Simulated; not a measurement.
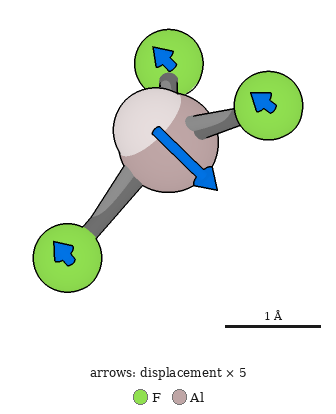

A relaxation of AlF3. The starting structure is drawn faded, the final one solid; blue arrows show the displacements, 5 times their true length. The two geometries are superimposed by the best rigid fit.

The picture is a ball-and-stick view, seen from a free direction.

All numbers below come from RKS PBE0-D4/def2-TZVP.

Input file:
```yaml
crystal:
  periodic: [false, false, false]
  atoms:
    - {symbol: F, position_ang: [1.367009, -1.142069, 0.572395]}
    - {symbol: Al, position_ang: [-0.027097, -0.275954, 0.785028]}
    - {symbol: F, position_ang: [-0.011403, 0.905609, 1.928049]}
    - {symbol: F, position_ang: [-1.467454, -1.042949, 0.509430]}
basis:
  gaussian: {orbitals: def2-TZVP}
hamiltonian: {xc: pbe0, dispersion: d4}
relax: {f_tol: 0.005, max_steps: 200}
```

Run as
```bash
dft run in.yaml --threads 4 --pin off --events-out ev --progress --plain --max-ram 9574MiB
```

**What did the optimiser do to the structure, and how much energy did it gain?**

After 4 geometry steps the energy has fallen by 0.227 eV. Largest force component: 1.3 eV/Å at the start, under 0.0001 eV/Å at the end. The atom that moves furthest after the best rigid fit is Al2 (0.20 Å). By element the largest moves are Al 0.20 Å, F 0.07 Å. Some distances before and after: Al2–F4 1.655 → 1.629 Å, Al2–F3 1.644 → 1.629 Å. Among the angles between lasting bonds that change: F1–Al2–F3 117.2° → 120.0°, F1–Al2–F4 118.0° → 120.0°.

Cost: the PBE0-D4/def2-TZVP relaxation behind this (4 atoms in its input) took 4.7 s of wall time on 4 threads of Arm Neoverse V1. The host was shared, so the time is rough. The program was a development build.
